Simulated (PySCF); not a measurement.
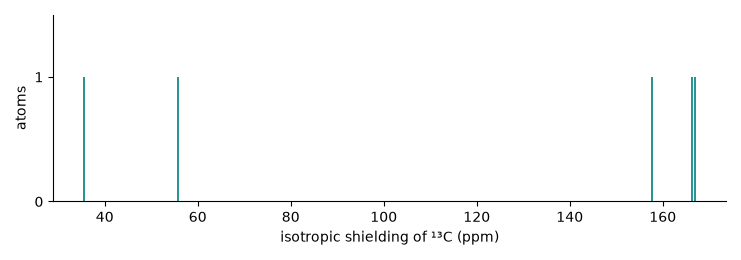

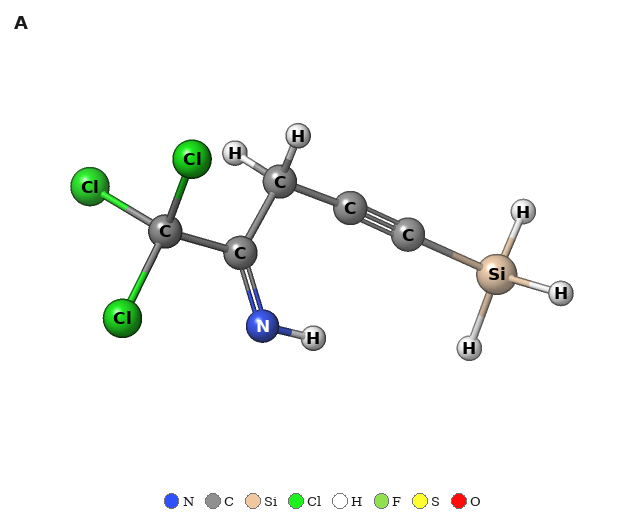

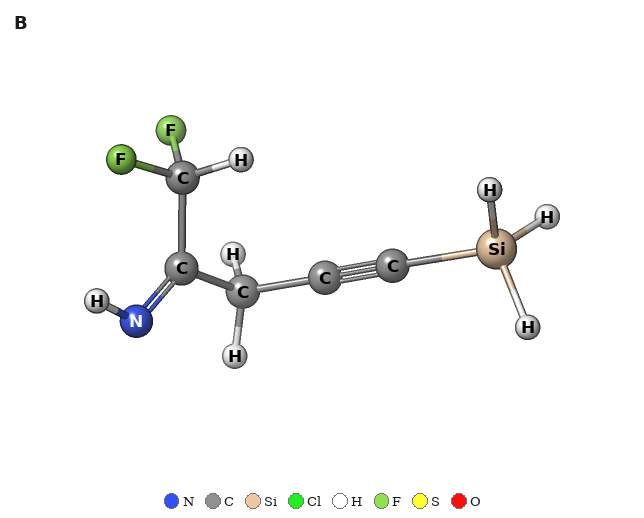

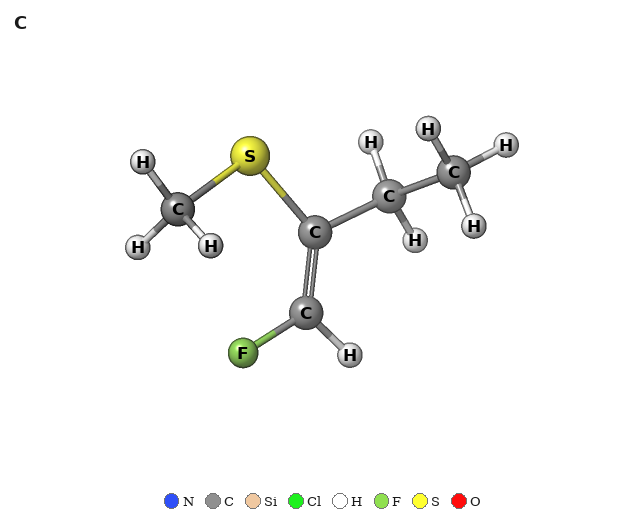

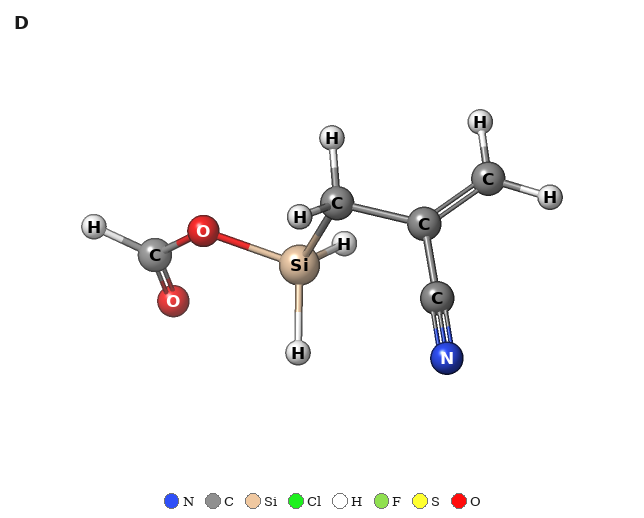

The sticks are computed shieldings of one of the molecules, for one fixed geometry (GFN2-xTB) with near-equal lines merged to their mean. Low shielding means a high chemical shift. Method: GIAO PBE0/pcSseg-1 NMR shielding, non-relativistic, gas phase (PySCF 2.14.0).

Which molecule gives this pattern?

Answer. C, `CC/C(=C/F)SC`. Its 5 C atoms give lines at 35.5, 55.9, 157.7, 166.4, 167.0 ppm.

The geometry is semi-empirical. Around Si such bond lengths and angles can be off by a tenth of an ångström or more and by several degrees, and values that hang on the shape move with them.

Cost: 4 timed runs behind this (PBE0/pcSseg-1 NMR shielding; inputs of 16 atoms) took 21 to 59 s of wall time each, on one thread of Arm Neoverse V1 or Arm Neoverse V2. The hosts were shared with other jobs, which can slow a run.
